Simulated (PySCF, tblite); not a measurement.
**C₆H₁₄BP: geometry, infrared bands and NMR shifts**

Aim: predict the infrared bands and NMR shifts of C₆H₁₄BP (`[BH3-][P+]1(CCCC)C=C1`).

The runs use tblite 0.8.0 and PySCF 2.14.0, with density-fitted response routines of our own; the level of theory stands in each step. All values are computed, except where a source is named. Atoms are numbered from 0 throughout.

**1. The starting structure**

22 atoms, charge 0, multiplicity 1; geometry from: force field or distance geometry start.

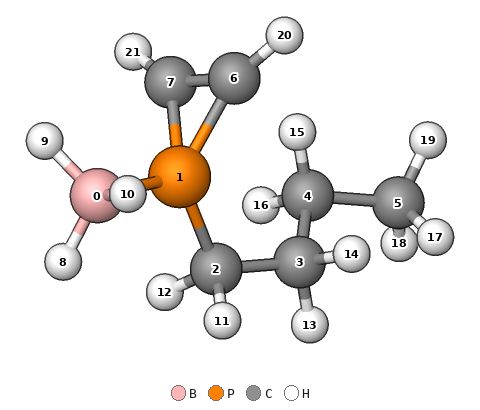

As it starts; boron pink, phosphorus orange, carbon grey, hydrogen white, atoms numbered; sticks join atoms by distance.

**2. Optimising the geometry with GFN2-xTB**

Job settings and geometry (Å):

```
{"job": {"kind": "relax", "xc": "GFN2-xTB", "basis": "xTB"}, "charge": 0, "multiplicity": 1}
B     -3.315800    -0.645200     0.102800
P     -1.547500    -0.008500     0.095100
C     -0.302000    -1.177800    -0.442100
C      1.090300    -0.903400    -0.016100
C      1.672500     0.393400    -0.438900
C      3.090700     0.412000     0.123200
C     -1.131800     1.495400     0.952100
C     -1.293200     1.694000    -0.365300
H     -3.369300    -1.573000    -0.660600
H     -4.051500     0.209800    -0.308300
H     -3.657000    -0.922600     1.191300
H     -0.588700    -2.178000     0.001900
H     -0.412800    -1.335300    -1.535100
H      1.728000    -1.705800    -0.494200
H      1.189100    -0.998100     1.101600
H      1.097300     1.239200    -0.035100
H      1.694900     0.488000    -1.565500
H      3.118400    -0.332800     0.949700
H      3.804500     0.047600    -0.648200
H      3.370800     1.398700     0.530200
H     -0.894000     2.037300     1.882900
H     -1.303200     2.384500    -1.223700
```

Launch:

```sh
OMP_NUM_THREADS=1 python probes_run.py task.json out
```

The driver reads the jobs from task.json and runs them one after another.

What it wrote:

```text
step      E/eV     max force
  0    -642.49174    2.147
  1    -642.75489    1.252
  2    -642.84867    1.142
  3    -642.90604    0.669
  4    -642.95376    0.496
  5    -642.99100    0.312
  6    -643.00887    0.269
  7    -643.03230    0.341
  8    -643.05592    0.370
  9    -643.08235    0.322
 10    -643.10329    0.288
 11    -643.11681    0.267
 12    -643.12564    0.238
 13    -643.13433    0.202
 14    -643.14356    0.178
 15    -643.15140    0.176
 16    -643.15652    0.139
 17    -643.15992    0.125
 18    -643.16270    0.119
 19    -643.16556    0.148
 20    -643.16894    0.152
 21    -643.17292    0.141
 22    -643.17734    0.146
 23    -643.18197    0.145
 24    -643.18672    0.164
 25    -643.19168    0.163
 26    -643.19706    0.175
 27    -643.20335    0.221
 28    -643.21104    0.202
 29    -643.22009    0.238
 30    -643.22963    0.254
 31    -643.23802    0.242
 32    -643.24485    0.193
 33    -643.25133    0.176
 34    -643.25797    0.169
 35    -643.26363    0.184
 36    -643.26452    0.268
 37    -643.26782    0.222
 38    -643.27099    0.096
 39    -643.27257    0.083
 40    -643.27489    0.093
 41    -643.27608    0.079
 42    -643.27761    0.087
 43    -643.27900    0.078
 44    -643.28065    0.089
 45    -643.28233    0.095
 46    -643.28407    0.092
 47    -643.28572    0.094
 48    -643.28710    0.082
 49    -643.28823    0.108
 50    -643.28936    0.090
 51    -643.29076    0.073
 52    -643.29174    0.074
 53    -643.29306    0.075
 54    -643.29433    0.086
 55    -643.29561    0.080
 56    -643.29667    0.073
 57    -643.29759    0.059
 58    -643.29846    0.073
 59    -643.29935    0.070
 60    -643.30020    0.071
 61    -643.30092    0.063
 62    -643.30154    0.046
 63    -643.30216    0.062
 64    -643.30285    0.066
 65    -643.30366    0.062
 66    -643.30462    0.069
 67    -643.30575    0.087
 68    -643.30719    0.074
 69    -643.30896    0.070
 70    -643.31064    0.082
 71    -643.31199    0.083
 72    -643.31376    0.112
 73    -643.31545    0.114
 74    -643.31785    0.080
 75    -643.31927    0.062
 76    -643.32038    0.061
 77    -643.32100    0.058
 78    -643.32163    0.054
 79    -643.32217    0.053
 80    -643.32260    0.045
 81    -643.32285    0.042
 82    -643.32312    0.042
 83    -643.32351    0.041
 84    -643.32407    0.050
 85    -643.32469    0.059
 86    -643.32530    0.063
 87    -643.32591    0.053
 88    -643.32660    0.054
 89    -643.32737    0.057
 90    -643.32816    0.059
 91    -643.32893    0.056
 92    -643.32973    0.063
 93    -643.33049    0.057
 94    -643.33121    0.060
 95    -643.33183    0.060
 96    -643.33241    0.057
 97    -643.33278    0.036
 98    -643.33295    0.026
 99    -643.33308    0.027
100    -643.33326    0.038
101    -643.33356    0.047
102    -643.33398    0.050
103    -643.33446    0.044
104    -643.33500    0.048
105    -643.33572    0.059
106    -643.33674    0.076
107    -643.33795    0.071
108    -643.33885    0.075
109    -643.33942    0.084
110    -643.34010    0.104
111    -643.34099    0.061
112    -643.34214    0.060
113    -643.34315    0.059
114    -643.34371    0.044
115    -643.34410    0.046
116    -643.34451    0.045
117    -643.34501    0.063
118    -643.34559    0.081
119    -643.34621    0.052
120    -643.34669    0.047
121    -643.34724    0.050
122    -643.34779    0.073
123    -643.34863    0.076
124    -643.34947    0.057
125    -643.35016    0.061
126    -643.35067    0.059
127    -643.35118    0.061
128    -643.35171    0.085
129    -643.35233    0.047
130    -643.35286    0.036
131    -643.35316    0.032
132    -643.35338    0.031
133    -643.35370    0.032
134    -643.35396    0.029
135    -643.35422    0.038
136    -643.35446    0.037
137    -643.35470    0.032
138    -643.35495    0.030
139    -643.35526    0.040
140    -643.35559    0.043
141    -643.35589    0.036
142    -643.35614    0.030
143    -643.35637    0.033
144    -643.35664    0.041
145    -643.35697    0.050
146    -643.35737    0.050
147    -643.35782    0.056
148    -643.35825    0.054
149    -643.35868    0.046
150    -643.35918    0.056
151    -643.35981    0.067
152    -643.36044    0.053
153    -643.36090    0.046
154    -643.36117    0.032
155    -643.36141    0.033
156    -643.36173    0.036
157    -643.36214    0.040
158    -643.36254    0.034
159    -643.36283    0.023
160    -643.36299    0.020
161    -643.36311    0.020
162    -643.36321    0.019
163    -643.36330    0.026
164    -643.36338    0.017
165    -643.36349    0.025
166    -643.36360    0.028
167    -643.36374    0.029
168    -643.36395    0.035
169    -643.36426    0.045
170    -643.36474    0.048
171    -643.36546    0.058
172    -643.36644    0.058
173    -643.36767    0.067
174    -643.36922    0.087
175    -643.37087    0.111
176    -643.37293    0.123
177    -643.37535    0.093
178    -643.37798    0.086
179    -643.37961    0.070
180    -643.38119    0.069
181    -643.38179    0.096
182    -643.38262    0.122
183    -643.38361    0.055
184    -643.38417    0.049
185    -643.38455    0.060
186    -643.38485    0.039
187    -643.38515    0.033
188    -643.38550    0.029
189    -643.38569    0.029
190    -643.38593    0.031
191    -643.38609    0.027
192    -643.38622    0.029
193    -643.38637    0.036
194    -643.38657    0.050
195    -643.38692    0.037
196    -643.38748    0.048
197    -643.38829    0.087
198    -643.38905    0.082
199    -643.38440    0.413
200    -643.39078    0.124
201    -643.39271    0.105
202    -643.39027    0.386
203    -643.39513    0.065
204    -643.39673    0.091
205    -643.39700    0.384
206    -643.40071    0.074
207    -643.40275    0.079
208    -643.40432    0.402
209    -643.40845    0.088
210    -643.41125    0.071
211    -643.41424    0.406
212    -643.41852    0.099
213    -643.42208    0.106
214    -643.42486    0.331
215    -643.42701    0.122
216    -643.42917    0.205
217    -643.43054    0.121
218    -643.43162    0.156
219    -643.43249    0.067
220    -643.43345    0.078
221    -643.43361    0.071
222    -643.43436    0.056
223    -643.43446    0.074
224    -643.43498    0.057
225    -643.43531    0.037
226    -643.43562    0.074
227    -643.43598    0.040
228    -643.43643    0.051
229    -643.43675    0.061
230    -643.43706    0.051
231    -643.43752    0.051
232    -643.43789    0.051
233    -643.43826    0.045
234    -643.43862    0.036
235    -643.43887    0.032
236    -643.43912    0.024
237    -643.43933    0.026
238    -643.43950    0.031
239    -643.43966    0.027
240    -643.43986    0.032
241    -643.44008    0.029
242    -643.44022    0.027
243    -643.44036    0.024
244    -643.44046    0.017
245    -643.44055    0.020
246    -643.44063    0.023
247    -643.44070    0.019
248    -643.44077    0.019
249    -643.44083    0.017
250    -643.44090    0.020
251    -643.44100    0.023
252    -643.44113    0.024
253    -643.44130    0.025
254    -643.44147    0.023
255    -643.44161    0.024
256    -643.44173    0.024
257    -643.44182    0.020
258    -643.44191    0.020
259    -643.44197    0.016
260    -643.44201    0.013
261    -643.44205    0.014
262    -643.44208    0.013
263    -643.44211    0.014
264    -643.44214    0.012
265    -643.44216    0.012
266    -643.44219    0.013
267    -643.44222    0.012
268    -643.44225    0.014
269    -643.44229    0.013
270    -643.44232    0.013
271    -643.44235    0.012
272    -643.44238    0.010
```

Run time: 3.8 s. Hardware: 1 thread of Intel Xeon Platinum 8259CL at 2.50GHz, shared host; peak memory 0.18 GiB.

Along the way: (not every step is listed)

```
step  energy from step 0 (eV)  largest force (eV/Å)
   0                   0.0000                2.1472
   1                  -0.2631                1.2517
   2                  -0.3569                1.1421
   3                  -0.4143                0.6687
   4                  -0.4620                0.4958
   5                  -0.4993                0.3115
   6                  -0.5171                0.2689
   7                  -0.5406                0.3406
   8                  -0.5642                0.3697
  33                  -0.7596                0.1759
  58                  -0.8067                0.0726
  83                  -0.8318                0.0409
 108                  -0.8471                0.0751
 133                  -0.8620                0.0321
 158                  -0.8708                0.0336
 183                  -0.8919                0.0547
 208                  -0.9126                0.4024
 233                  -0.9465                0.0451
 258                  -0.9502                0.0195
 267                  -0.9505                0.0123
 268                  -0.9505                0.0137
 269                  -0.9505                0.0127
 270                  -0.9506                0.0126
 271                  -0.9506                0.0119
 272                  -0.9506                0.0099
```

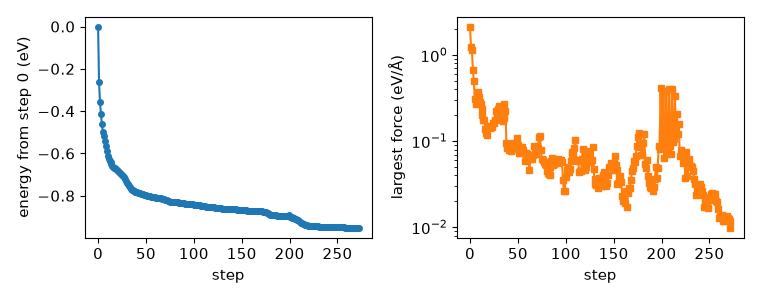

Energy and force, step by step.

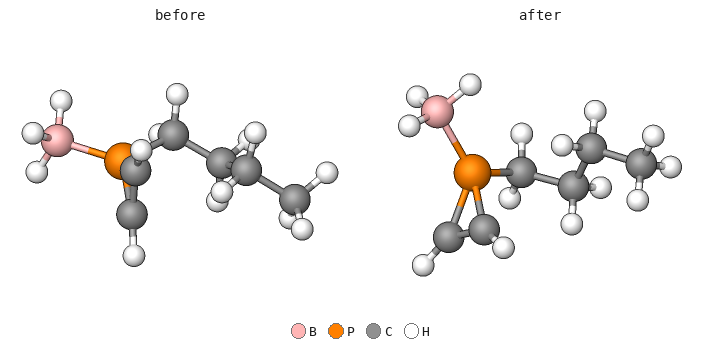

Before and after, at one scale.

Distances of close pairs at the start and the end, largest changes first:

```
  bond  before (Å)  after (Å)  change (Å)
 P1–C2       1.791      1.864      +0.073
 B0–P1       1.879      1.948      +0.068
 C3–C4       1.483      1.525      +0.042
 C2–C3       1.482      1.524      +0.042
C4–H16       1.131      1.092      -0.039
 P1–C6       1.780      1.818      +0.038
C2–H11       1.131      1.093      -0.038
C3–H13       1.131      1.093      -0.038
```

The final coordinates are the input of the step that follows.

**3. Vibrational analysis with GFN2-xTB**

Job settings and geometry (Å):

```
{"job": {"kind": "ir", "xc": "GFN2-xTB", "basis": "xTB"}, "charge": 0, "multiplicity": 1}
B     -2.781355    -0.104660    -1.140823
P     -1.542162    -0.054673     0.361283
C     -0.186119    -1.314174     0.585469
C      1.197180    -0.686878     0.465764
C      1.408070    -0.078090    -0.916677
C      2.738252     0.655351    -1.024242
C     -1.855648     0.629781     2.016461
C     -1.032655     1.398071     1.326432
H     -2.081394    -0.015170    -2.098717
H     -3.498825     0.823297    -0.959851
H     -3.308878    -1.166702    -1.046094
H     -0.312263    -1.802597     1.555263
H     -0.331342    -2.064245    -0.196340
H      1.962034    -1.444609     0.655909
H      1.305588     0.091740     1.226875
H      0.586965     0.617468    -1.122468
H      1.363837    -0.868422    -1.669119
H      2.786176     1.471698    -0.306635
H      3.565063    -0.023194    -0.824434
H      2.867575     1.068341    -2.021389
H     -2.361861     0.563202     2.956357
H     -0.498647     2.323849     1.374559
```

What it wrote:

```text
mode    cm-1     km/mol
  1      33.5      3.02
  2      68.0      1.20
  3      90.9      0.66
  4     104.3      1.48
  5     129.2      1.76
  6     137.1      0.88
  7     180.4      0.45
  8     229.3      0.34
  9     250.2      0.23
 10     271.2      0.73
 11     302.2      2.35
 12     448.1      1.06
 13     492.6      4.35
 14     656.9     11.26
 15     664.0      2.44
 16     695.8     82.03
 17     732.6      1.90
 18     754.6     17.83
 19     761.5      6.37
 20     772.2     21.69
 21     788.7     45.37
 22     816.1     41.11
 23     904.3      4.38
 24     913.1      7.24
 25     927.4     16.98
 26     968.7     23.17
 27    1036.6     10.75
 28    1044.7      1.97
 29    1067.6    220.40
 30    1086.7      1.27
 31    1115.7      2.87
 32    1177.9      1.19
 33    1190.5     26.62
 34    1210.1     27.60
 35    1217.7      0.28
 36    1258.3      0.27
 37    1275.5      0.07
 38    1298.6      1.11
 39    1364.2      0.34
 40    1416.6      1.23
 41    1432.5      2.39
 42    1486.6      0.09
 43    1487.6      0.71
 44    1503.6      3.51
 45    1505.6      2.19
 46    1630.9     25.81
 47    2447.4    167.82
 48    2457.0    134.63
 49    2480.9    163.63
 50    2932.6     27.80
 51    2945.3     14.86
 52    2947.6     51.62
 53    2960.4     14.83
 54    2966.1     51.26
 55    2981.2     38.37
 56    3029.2     51.71
 57    3033.5     41.58
 58    3044.7     31.27
 59    3125.6      6.11
 60    3142.6     11.76
```

It took 1.6 s on 1 thread of Intel Xeon Platinum 8259CL at 2.50GHz, shared host; peak memory 0.18 GiB.

The strongest bands and the atoms that carry them (share of the mass-weighted mode):

```
cm⁻¹  km/mol                                atoms
 696    82.0                   H20 27 %, H21 26 %
1068   220.4  H9 30 %, H8 28 %, H10 27 %, B0 14 %
2447   167.8                    H8 55 %, H10 35 %
2457   134.6                    H10 58 %, H8 38 %
2481   163.6                              H9 92 %
2948    51.6         H14 50 %, H13 18 %, H11 14 %
2966    51.3                   H13 70 %, H14 21 %
3029    51.7                   H18 54 %, H17 36 %
```

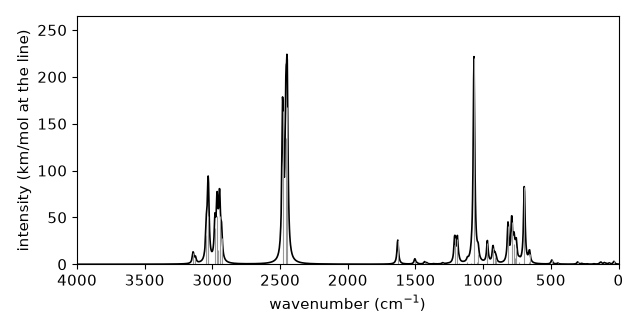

The infrared spectrum from these modes, unscaled. Lines are broadened to a width of 14 cm⁻¹ (Lorentzian).

(Part 1 of 2 ends here.)
